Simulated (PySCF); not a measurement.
**C₂H₈GaNSi: NMR shifts at several levels of theory**

How much do the NMR shifts of C₂H₈GaNSi (`C=[CH][GaH][NH][SiH3]`) depend on the level of theory, and what does each level cost?

Computed with PySCF 2.14.0, with density-fitted response routines of our own, on a single molecule in the gas phase. Atoms count from 0, in the outputs and in this text.

### Step 1. The starting structure

13 atoms, charge 0, multiplicity 1; geometry from: GFN2-xTB. The atoms were then displaced at random by about 0.01 Å, so the start is not that level's minimum.

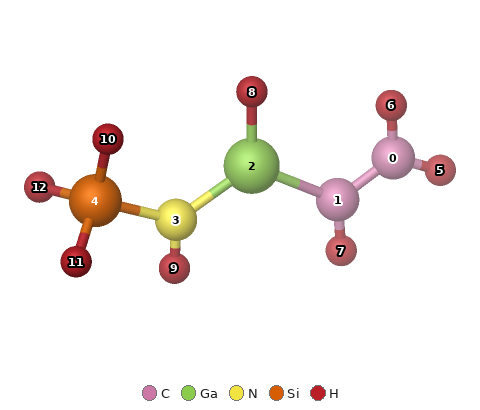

As it starts; carbon pink, gallium green, nitrogen yellow, silicon orange, hydrogen red, atoms numbered; sticks join atoms by distance.

### Step 2. Geometry optimisation at PBE0-D3(BJ)/def2-SVP

What the job is given:

```
{"job": {"xc": "PBE0", "basis": "def2-SVP", "d3": "d3bj", "grid": 1, "shake": 0.01, "kind": "geom"}, "charge": 0, "multiplicity": 1}
C      3.228070    -0.097960    -0.185180
C      2.049290    -0.635320     0.157890
Ga     0.332540     0.288640    -0.387410
N     -1.280920    -0.348760     0.073000
Si    -2.896270     0.264750    -0.320130
H      4.170660    -0.488140     0.054030
H      3.235970     0.853000    -0.752040
H      2.072200    -1.557030     0.720640
H      0.403020     1.629680    -1.180750
H     -1.349190    -1.241590     0.576680
H     -2.706040     1.652050    -0.746590
H     -3.708980     0.193780     0.914090
H     -3.544540    -0.529980    -1.379560
```

On the command line:

```console
OMP_NUM_THREADS=1 python probes_run.py task.json out
```

One launch serves the whole session: the jobs run in the order shown.

Log:

```text
step   0  E = -2349.14855167  max force = 0.038458
step   1  E = -2349.15441694  max force = 0.011334
step   2  E = -2349.15539229  max force = 0.003795
step   3  E = -2349.15549392  max force = 0.001271
step   4  E = -2349.15553450  max force = 0.000880
step   5  E = -2349.15555513  max force = 0.000587
step   6  E = -2349.15558535  max force = 0.000843
step   7  E = -2349.15561096  max force = 0.001028
step   8  E = -2349.15563755  max force = 0.000730
step   9  E = -2349.15565501  max force = 0.000320
step  10  E = -2349.15565857  max force = 0.000146
optimisation converged
```

Wall time 90 s (1 thread of Arm Neoverse V1, shared host); peak memory 0.55 GiB.

Step by step:

```csv
step,energy from step 0 (eV),largest force component (eV/Å)
0,0.0000,1.9776
1,-0.1596,0.5828
2,-0.1861,0.1951
3,-0.1889,0.0654
4,-0.1900,0.0453
5,-0.1906,0.0302
6,-0.1914,0.0433
7,-0.1921,0.0529
8,-0.1928,0.0375
9,-0.1933,0.0165
10,-0.1934,0.0075
```

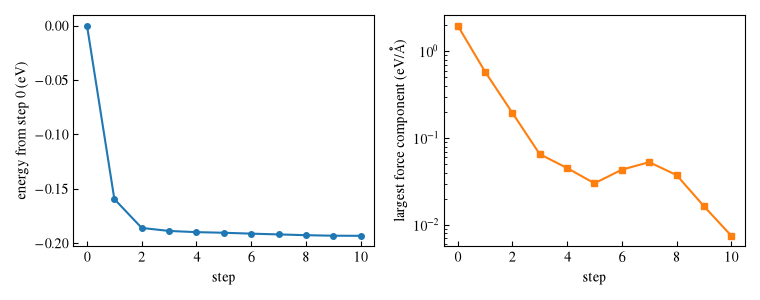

Energy and largest force along the relaxation.

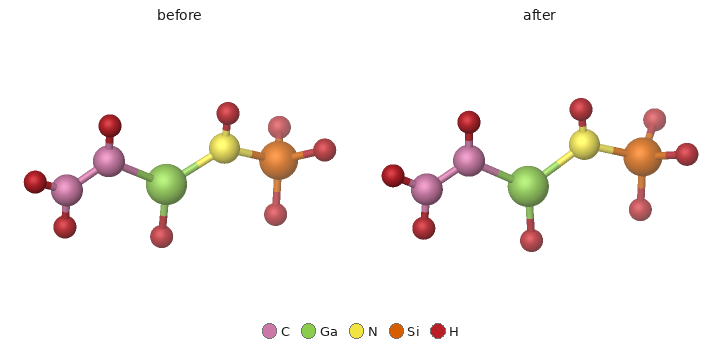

The geometry before (left) and after (right).

Distances of close pairs at the start and the end, largest changes first:

```csv
bond,before (Å),after (Å),change (Å)
C1–Ga2,2.024,1.946,-0.078
C0–H5,1.048,1.097,+0.049
Ga2–N3,1.795,1.837,+0.042
N3–Si4,1.772,1.737,-0.035
Si4–H10,1.464,1.493,+0.030
Si4–H12,1.475,1.499,+0.025
Si4–H11,1.479,1.500,+0.020
C1–H7,1.080,1.098,+0.018
```

The next job starts from the end point, and lists it.

```csv
at the end point,value
"rotational constants (GHz, main isotopes)","14.641, 1.011, 0.956"
dipole moment (D),1.67
```

### Step 3. Shielding tensors: PBE0/6-31G*

What the job is given:

```
{"job": {"kind": "nmr", "xc": "PBE0", "basis": "6-31G*", "pop": true}, "charge": 0, "multiplicity": 1}
C      3.195090    -0.078099    -0.412325
C      2.000793    -0.600963    -0.100397
Ga     0.350689     0.383897    -0.408116
N     -1.233853    -0.411875     0.070829
Si    -2.847203     0.222618    -0.041772
H      4.137358    -0.613318    -0.240536
H      3.293903     0.918827    -0.859336
H      1.986838    -1.604825     0.344605
H      0.279634     1.814067    -1.032595
H     -1.151369    -1.342247     0.474333
H     -2.754753     1.584918    -0.646619
H     -3.515551     0.334262     1.295957
H     -3.739691    -0.625313    -0.897520
```

With the program's defaults for keys left out, this is: GIAO PBE0/6-31G* NMR shielding, non-relativistic, gas phase.

Log:

```text
coarse grid: 49088 points
cycle   1  E = -2349.1918170509  dE = -3.249e-01  |g| = 6.817e-01  |ddm| = 3.335e+00
cycle   2  E = -2349.0781101603  dE =  1.137e-01  |g| = 1.013e+00  |ddm| = 1.258e+00
cycle   3  E = -2349.2704941474  dE = -1.924e-01  |g| = 1.360e-01  |ddm| = 8.289e-01
cycle   4  E = -2349.2751033328  dE = -4.609e-03  |g| = 3.288e-02  |ddm| = 1.442e-01
cycle   5  E = -2349.2752927641  dE = -1.894e-04  |g| = 7.804e-03  |ddm| = 3.101e-02
cycle   6  E = -2349.2753052852  dE = -1.252e-05  |g| = 2.005e-03  |ddm| = 8.914e-03
cycle   7  E = -2349.2753062308  dE = -9.456e-07  |g| = 3.202e-04  |ddm| = 2.139e-03
final grid: 101600 points
cycle   8  E = -2349.2753220473  dE =  1.852e-09  |g| = 4.042e-04  |ddm| = 9.851e-04
cycle   9  E = -2349.2753219915  dE =  5.578e-08  |g| = 6.124e-04  |ddm| = 9.734e-04
cycle  10  E = -2349.2753220923  dE = -1.008e-07  |g| = 7.750e-05  |ddm| = 5.674e-04
cycle  11  E = -2349.2753220940  dE = -1.653e-09  |g| = 1.047e-05  |ddm| = 7.766e-05
cycle  12  E = -2349.2753220940  dE = -2.728e-11  |g| = 1.951e-06  |ddm| = 9.850e-06
converged SCF energy = -2349.2753220940

GIAO shielding tensors (ppm)
atom      isotropic    diamagn.    paramagn.     s11        s22        s33       span
  0 C       56.026     255.229    -199.203    -60.019     59.789    168.306    228.325
  1 C       58.760     248.906    -190.146    -45.621     43.051    178.850    224.471
  2 Ga    1511.748    2645.927   -1134.179   1428.573   1539.540   1567.131    138.558
  3 N      207.359     315.415    -108.055    121.175    244.654    256.249    135.073
  4 Si     441.319     880.368    -439.050    408.362    409.014    506.580     98.218
  5 H       25.624      27.457      -1.833     22.987     24.762     29.123      6.137
  6 H       25.546      30.909      -5.363     22.069     24.239     30.331      8.263
  7 H       25.586      28.809      -3.224     23.271     24.587     28.899      5.627
  8 H       25.870      31.011      -5.141     20.273     20.701     36.637     16.364
  9 H       30.827      30.320       0.507     23.056     29.246     40.178     17.122
 10 H       26.746      29.471      -2.726     23.214     25.835     31.187      7.973
 11 H       26.857      28.291      -1.434     23.111     25.026     32.432      9.321
 12 H       26.854      28.039      -1.185     23.121     25.008     32.434      9.313
```

Run time: 12 s. Hardware: 1 thread of Arm Neoverse V1, shared host; peak memory 0.58 GiB.

The references, computed at this level on geometries of the same kind, shield at (ppm): 1H TMS 31.96, 13C TMS 194.1, 29Si TMS 418.1, 15N NH3 259.4, 71Ga GaH4- 1880. Their shielding less the atom's gives the shift. The references are single molecules in the gas phase, so shifts against H2O, NH3, PH3, H3PO4 or CFCl3 are not on the usual liquid scales and can be off by tens of ppm. Shifts against hydride references such as AlH4− lie on their own scale. Atoms listed in one row are averaged.

```csv
atoms,environment,σ (ppm),δ (ppm)
C0,terminal =CH2 carbon,56.0,138.1
C1,alkene CH,58.8,135.4
H6,hydrogen on a terminal =CH2 carbon,25.55,6.42
H7,hydrogen on an alkene CH,25.59,6.38
H5,hydrogen on a terminal =CH2 carbon,25.62,6.34
H8,"hydrogen on a Ga bonded to C, N",25.87,6.09
"H10, H11, H12",hydrogen on a silicon bonded to N,26.82,5.14
H9,"hydrogen on a nitrogen bonded to Ga, Si",30.83,1.14
Ga2,"Ga bonded to C, N, H",1512,368
N3,"nitrogen bonded to Ga, Si, H",207.4,52.0
Si4,"silicon bonded to N, 3 H",441.3,-23.2
```

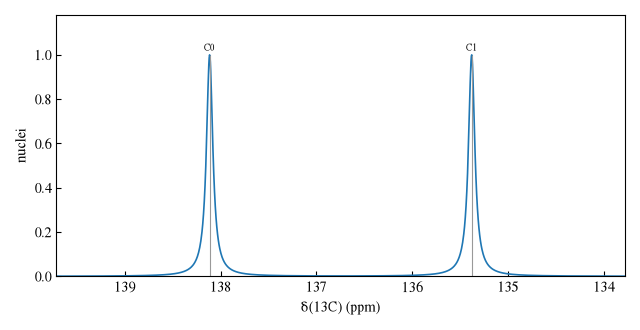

13C lines at the computed shifts, without couplings. Lines are broadened to a width of 0.08 ppm (Lorentzian).

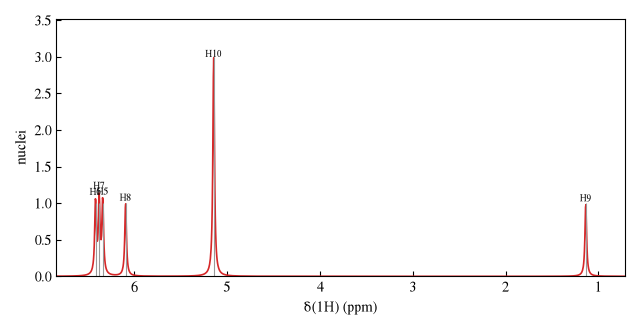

1H lines at the computed shifts, without couplings. Lines are broadened to a width of 0.02 ppm (Lorentzian).

The run also stored atomic charges by several schemes (e):

```csv
atoms,Mulliken,IAO,Hirshfeld,ESP fit
C0,-0.36,-0.24,-0.07,-0.26
C1,-0.16,-0.42,-0.17,-0.38
Ga2,0.13,0.65,0.39,0.62
N3,-0.81,-0.86,-0.36,-0.78
Si4,0.52,0.72,0.31,0.49
```

IAO charges:

C0 -0.24; C1 -0.42; Ga2 0.65; N3 -0.86; Si4 0.72; H5 0.15; H6 0.14; H7 0.14; H8 -0.13; H9 0.26; H10 -0.12; H11 -0.14; H12 -0.14

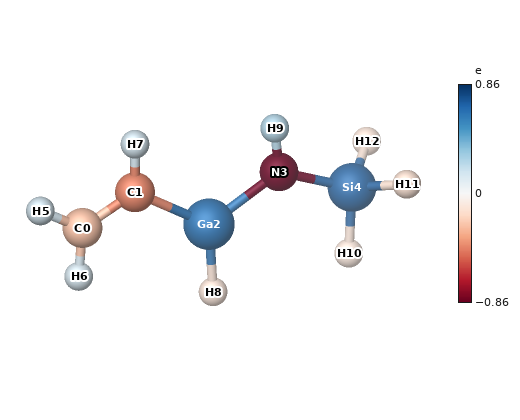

IAO charges, as colours on the atoms.

Mayer bond orders: C0–C1 1.91, C1–Ga2 1.05, Ga2–N3 1.13, N3–Si4 0.99.

### Step 4. Nuclear shieldings: PBE0/def2-SVP

The job, as its differences from that of step 3:

```diff
@@ -1,2 +1,2 @@
-{"job": {"kind": "nmr", "xc": "PBE0", "basis": "6-31G*", "pop": true}, "charge": 0, "multiplicity": 1}
+{"job": {"kind": "nmr", "xc": "PBE0", "basis": "def2-SVP", "pop": true}, "charge": 0, "multiplicity": 1}
 C      3.195090    -0.078099    -0.412325
```

Method: GIAO PBE0/def2-SVP NMR shielding, non-relativistic, gas phase.

Log:

```text
coarse grid: 49088 points
cycle   1  E = -2349.0684232047  dE = -3.731e-01  |g| = 6.528e-01  |ddm| = 3.551e+00
cycle   2  E = -2348.9595579778  dE =  1.089e-01  |g| = 9.687e-01  |ddm| = 1.196e+00
cycle   3  E = -2349.1421868299  dE = -1.826e-01  |g| = 1.334e-01  |ddm| = 7.998e-01
cycle   4  E = -2349.1466091212  dE = -4.422e-03  |g| = 3.321e-02  |ddm| = 1.418e-01
cycle   5  E = -2349.1468056170  dE = -1.965e-04  |g| = 6.845e-03  |ddm| = 3.025e-02
cycle   6  E = -2349.1468166716  dE = -1.105e-05  |g| = 1.740e-03  |ddm| = 8.497e-03
cycle   7  E = -2349.1468173819  dE = -7.103e-07  |g| = 4.120e-04  |ddm| = 2.026e-03
final grid: 101600 points
cycle   8  E = -2349.1467857917  dE =  3.141e-08  |g| = 5.934e-04  |ddm| = 1.266e-03
cycle   9  E = -2349.1467856373  dE =  1.544e-07  |g| = 9.574e-04  |ddm| = 1.431e-03
cycle  10  E = -2349.1467858871  dE = -2.498e-07  |g| = 1.004e-04  |ddm| = 8.855e-04
cycle  11  E = -2349.1467858899  dE = -2.789e-09  |g| = 8.502e-06  |ddm| = 9.318e-05
cycle  12  E = -2349.1467858899  dE = -2.274e-11  |g| = 1.996e-06  |ddm| = 1.058e-05
converged SCF energy = -2349.1467858899

GIAO shielding tensors (ppm)
atom      isotropic    diamagn.    paramagn.     s11        s22        s33       span
  0 C       51.423     250.672    -199.249    -68.623     52.136    170.755    239.377
  1 C       53.541     253.234    -199.693    -56.907     33.863    183.667    240.574
  2 Ga    1464.420    2641.544   -1177.124   1391.391   1484.621   1517.247    125.856
  3 N      209.925     313.542    -103.617    124.314    244.717    260.744    136.431
  4 Si     463.192     879.414    -416.223    427.265    430.921    531.388    104.123
  5 H       24.752      27.367      -2.615     21.747     24.188     28.321      6.574
  6 H       25.008      31.415      -6.407     21.008     23.838     30.178      9.169
  7 H       24.855      30.746      -5.890     21.755     24.214     28.597      6.842
  8 H       25.935      31.086      -5.150     20.430     21.176     36.199     15.769
  9 H       29.734      31.885      -2.151     22.097     28.182     38.924     16.827
 10 H       26.474      29.366      -2.893     23.069     25.744     30.608      7.539
 11 H       26.443      28.152      -1.710     22.823     24.489     32.016      9.193
 12 H       26.442      27.823      -1.381     22.835     24.473     32.019      9.184
```

Wall time 15 s (1 thread of Arm Neoverse V1, shared host); peak memory 0.72 GiB.

In short: δ C0 142.3, C1 140.2, Ga2 355, N3 59.9, H5 6.59, H7 6.49 ppm.

### Step 5. NMR shieldings: PBE0/def2-TZVP

The job, as its differences from that of step 4:

```diff
@@ -1,2 +1,2 @@
-{"job": {"kind": "nmr", "xc": "PBE0", "basis": "def2-SVP", "pop": true}, "charge": 0, "multiplicity": 1}
+{"job": {"kind": "nmr", "xc": "PBE0", "basis": "def2-TZVP", "pop": true}, "charge": 0, "multiplicity": 1}
 C      3.195090    -0.078099    -0.412325
```

Level: GIAO PBE0/def2-TZVP NMR shielding, non-relativistic, gas phase.

Log:

```text
coarse grid: 49088 points
cycle   1  E = -2349.5428472427  dE = -3.318e-01  |g| = 8.783e-01  |ddm| = 2.682e+00
cycle   2  E = -2349.3961634054  dE =  1.467e-01  |g| = 1.294e+00  |ddm| = 1.157e+00
cycle   3  E = -2349.6414888291  dE = -2.453e-01  |g| = 1.536e-01  |ddm| = 7.568e-01
cycle   4  E = -2349.6466837672  dE = -5.195e-03  |g| = 4.724e-02  |ddm| = 1.203e-01
cycle   5  E = -2349.6470695626  dE = -3.858e-04  |g| = 9.638e-03  |ddm| = 3.064e-02
cycle   6  E = -2349.6470883304  dE = -1.877e-05  |g| = 2.084e-03  |ddm| = 8.092e-03
cycle   7  E = -2349.6470892966  dE = -9.661e-07  |g| = 6.792e-04  |ddm| = 2.093e-03
final grid: 101600 points
cycle   8  E = -2349.6470744014  dE =  6.018e-08  |g| = 8.953e-04  |ddm| = 2.362e-03
cycle   9  E = -2349.6470741380  dE =  2.634e-07  |g| = 1.343e-03  |ddm| = 1.576e-03
cycle  10  E = -2349.6470746048  dE = -4.668e-07  |g| = 1.790e-04  |ddm| = 9.467e-04
cycle  11  E = -2349.6470746130  dE = -8.234e-09  |g| = 1.313e-05  |ddm| = 1.080e-04
cycle  12  E = -2349.6470746130  dE = -3.502e-11  |g| = 3.350e-06  |ddm| = 1.153e-05
converged SCF energy = -2349.6470746130

GIAO shielding tensors (ppm)
atom      isotropic    diamagn.    paramagn.     s11        s22        s33       span
  0 C       36.967     252.536    -215.570    -91.705     41.198    161.406    253.111
  1 C       37.640     250.879    -213.239    -81.045     19.922    174.042    255.087
  2 Ga    1339.305    2647.617   -1308.313   1290.128   1354.929   1372.856     82.728
  3 N      203.279     307.347    -104.067    118.375    237.132    254.330    135.955
  4 Si     382.410     877.393    -494.983    340.372    348.057    458.799    118.427
  5 H       24.655      27.900      -3.246     21.579     24.121     28.264      6.685
  6 H       25.036      30.795      -5.759     20.979     24.110     30.020      9.041
  7 H       24.828      30.365      -5.536     21.480     24.391     28.613      7.133
  8 H       25.996      30.510      -4.514     20.601     21.383     36.004     15.403
  9 H       30.028      30.251      -0.224     23.121     28.557     38.405     15.284
 10 H       26.351      29.262      -2.910     23.018     25.542     30.493      7.475
 11 H       26.263      28.158      -1.895     22.912     24.236     31.640      8.728
 12 H       26.264      27.893      -1.629     22.923     24.226     31.643      8.719
```

Wall time 35 s (1 thread of Arm Neoverse V1, shared host); peak memory 1 GiB.

Key values: δ C0 149.7, C1 149.0, Ga2 407, N3 62.7, H5 6.83, H7 6.65 ppm.

### Step 6. NMR shieldings: PBE0/cc-pVDZ

The job, as its differences from that of step 5:

```diff
@@ -1,2 +1,2 @@
-{"job": {"kind": "nmr", "xc": "PBE0", "basis": "def2-TZVP", "pop": true}, "charge": 0, "multiplicity": 1}
+{"job": {"kind": "nmr", "xc": "PBE0", "basis": "cc-pVDZ", "pop": true}, "charge": 0, "multiplicity": 1}
 C      3.195090    -0.078099    -0.412325
```

Level: GIAO PBE0/cc-pVDZ NMR shielding, non-relativistic, gas phase.

Log:

```text
coarse grid: 49088 points
cycle   1  E = -2349.4821579121  dE = -2.930e-01  |g| = 5.246e-01  |ddm| = 6.567e+00
cycle   2  E = -2349.3906195936  dE =  9.154e-02  |g| = 7.995e-01  |ddm| = 2.131e+00
cycle   3  E = -2349.5446068653  dE = -1.540e-01  |g| = 1.201e-01  |ddm| = 1.259e+00
cycle   4  E = -2349.5483506942  dE = -3.744e-03  |g| = 2.829e-02  |ddm| = 2.464e-01
cycle   5  E = -2349.5485758621  dE = -2.252e-04  |g| = 5.541e-03  |ddm| = 6.810e-02
cycle   6  E = -2349.5485859557  dE = -1.009e-05  |g| = 6.297e-04  |ddm| = 1.386e-02
cycle   7  E = -2349.5485860158  dE = -6.013e-08  |g| = 5.262e-04  |ddm| = 2.111e-03
final grid: 101600 points
cycle   8  E = -2349.5485672699  dE =  1.485e-07  |g| = 9.210e-04  |ddm| = 2.348e-03
cycle   9  E = -2349.5485667335  dE =  5.364e-07  |g| = 1.680e-03  |ddm| = 3.684e-03
cycle  10  E = -2349.5485675017  dE = -7.682e-07  |g| = 1.689e-05  |ddm| = 2.358e-03
cycle  11  E = -2349.5485675017  dE = -7.458e-11  |g| = 5.278e-06  |ddm| = 5.357e-05
converged SCF energy = -2349.5485675017

GIAO shielding tensors (ppm)
atom      isotropic    diamagn.    paramagn.     s11        s22        s33       span
  0 C       54.229     251.878    -197.649    -65.266     56.458    171.496    236.762
  1 C       55.699     250.666    -194.967    -53.473     37.992    182.577    236.050
  2 Ga    1529.410    2643.791   -1114.381   1496.251   1535.785   1556.194     59.944
  3 N      211.083     306.775     -95.692    123.182    247.218    262.850    139.669
  4 Si     463.879     881.149    -417.270    430.608    433.106    527.923     97.315
  5 H       24.592      26.979      -2.388     21.552     24.025     28.198      6.646
  6 H       24.870      31.443      -6.573     20.906     23.778     29.926      9.020
  7 H       24.741      30.350      -5.610     21.634     24.125     28.463      6.828
  8 H       25.794      31.181      -5.388     20.252     20.954     36.175     15.923
  9 H       29.822      31.311      -1.488     22.315     28.315     38.837     16.522
 10 H       26.470      29.610      -3.140     22.897     25.788     30.726      7.829
 11 H       26.395      28.409      -2.014     22.636     24.409     32.139      9.503
 12 H       26.393      28.097      -1.704     22.647     24.391     32.142      9.495
```

Wall time 15 s (1 thread of Arm Neoverse V1, shared host); peak memory 0.71 GiB.

This run: δ C0 142.5, C1 141.1, Ga2 363, N3 62.0, H5 6.70, H7 6.55 ppm.

### Step 7. Nuclear shieldings: PBE0/cc-pVTZ

The job, as its differences from that of step 6:

```diff
@@ -1,2 +1,2 @@
-{"job": {"kind": "nmr", "xc": "PBE0", "basis": "cc-pVDZ", "pop": true}, "charge": 0, "multiplicity": 1}
+{"job": {"kind": "nmr", "xc": "PBE0", "basis": "cc-pVTZ", "pop": true}, "charge": 0, "multiplicity": 1}
 C      3.195090    -0.078099    -0.412325
```

Level: GIAO PBE0/cc-pVTZ NMR shielding, non-relativistic, gas phase.

Log:

```text
coarse grid: 49088 points
cycle   1  E = -2349.5944298666  dE = -3.294e-01  |g| = 6.789e-01  |ddm| = 8.600e+00
cycle   2  E = -2349.4784869860  dE =  1.159e-01  |g| = 9.848e-01  |ddm| = 5.656e+00
cycle   3  E = -2349.6757154845  dE = -1.972e-01  |g| = 1.591e-01  |ddm| = 3.627e+00
cycle   4  E = -2349.6813394076  dE = -5.624e-03  |g| = 3.511e-02  |ddm| = 4.545e-01
cycle   5  E = -2349.6815842674  dE = -2.449e-04  |g| = 7.590e-03  |ddm| = 1.331e-01
cycle   6  E = -2349.6816007398  dE = -1.647e-05  |g| = 1.006e-03  |ddm| = 2.350e-02
cycle   7  E = -2349.6816010233  dE = -2.834e-07  |g| = 2.938e-04  |ddm| = 3.305e-03
final grid: 101600 points
cycle   8  E = -2349.6816062910  dE = -6.135e-09  |g| = 4.151e-04  |ddm| = 4.449e-03
cycle   9  E = -2349.6816062037  dE =  8.729e-08  |g| = 7.110e-04  |ddm| = 1.892e-03
cycle  10  E = -2349.6816063341  dE = -1.304e-07  |g| = 5.885e-05  |ddm| = 1.088e-03
cycle  11  E = -2349.6816063347  dE = -6.544e-10  |g| = 6.096e-06  |ddm| = 2.093e-04
converged SCF energy = -2349.6816063347

GIAO shielding tensors (ppm)
atom      isotropic    diamagn.    paramagn.     s11        s22        s33       span
  0 C       38.433     252.590    -214.157    -89.179     42.547    161.931    251.110
  1 C       39.779     242.942    -203.164    -77.805     22.160    174.981    252.786
  2 Ga    1410.987    2643.310   -1232.323   1364.064   1423.009   1445.887     81.822
  3 N      206.805     296.519     -89.714    121.987    240.575    257.854    135.867
  4 Si     402.147     884.887    -482.741    360.306    366.814    479.320    119.014
  5 H       24.493      28.282      -3.789     21.453     23.865     28.163      6.710
  6 H       24.855      30.343      -5.487     20.842     23.855     29.868      9.026
  7 H       24.612      29.799      -5.187     21.245     24.097     28.493      7.248
  8 H       25.913      31.007      -5.094     20.529     21.297     35.912     15.383
  9 H       29.673      29.421       0.252     22.500     28.077     38.443     15.943
 10 H       26.365      29.619      -3.254     22.965     25.572     30.557      7.592
 11 H       26.280      28.258      -1.979     22.792     24.274     31.774      8.982
 12 H       26.281      27.917      -1.635     22.805     24.264     31.775      8.971
```

Wall time 48 s (1 thread of Arm Neoverse V1, shared host); peak memory 1.1 GiB.

In short: δ C0 148.9, C1 147.5, Ga2 391, N3 60.0, H5 6.80, H7 6.68 ppm.

(Continued in part 2 of 2.)
